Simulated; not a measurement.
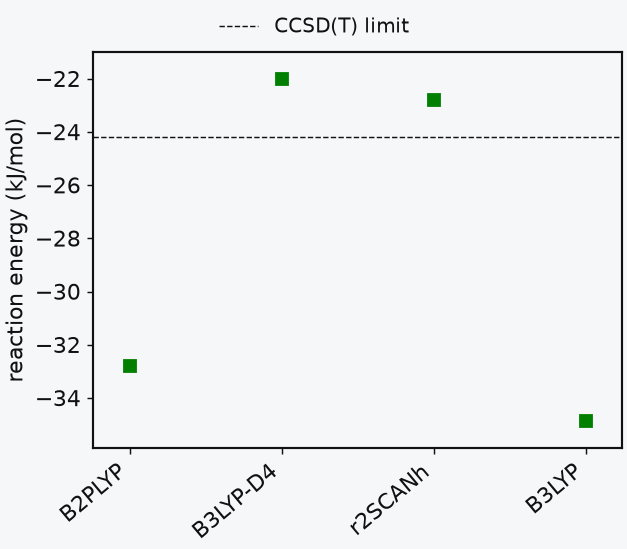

Electronic reaction energy of Si₂H₅O₂Br (O[Si](O)([SiH3])Br) + H₂ ([H][H]) → SiH₃O₂Br (O[SiH](O)Br) + SiH₄ ([SiH4]) (SMILES in brackets) at several levels (functionals in def2-TZVPP unless a basis is named), isolated molecules at PBE0-D4 triple-zeta geometries, minima by their frequencies, no zero-point or thermal terms. The line is frozen-core CCSD(T) at the basis limit (MP2 extrapolated from triple and quadruple zeta, plus CCSD(T) less MP2 in a smaller set). B2PLYP holds a correlation term that converges slowly with the basis, so part of the distance to the limit is basis error. No dispersion term is added to B2PLYP, r2SCANh and B3LYP. The limit lies 4.3 kJ/mol from CCSD(T)/def2-TZVPP, so the line itself is uncertain by a part of that.

Question: What do zero-point energy and temperature add?

Answer: Zero-point change 12.1 kJ/mol; at 298.15 K and 1 bar the CCSD(T) limit plus thermal terms gives an enthalpy of reaction of −17.9 and a free energy of −21.6 kJ/mol (harmonic PBE0-D4 modes, ideal gas).

Question: What range do the values span, the line included?

Answer: From −34.9 kJ/mol (B3LYP) to −22.0 kJ/mol (B3LYP-D4).

Note: no scalar relativity up to krypton; outer-core shells are correlated without core-valence functions, which makes the correlated values less sure.
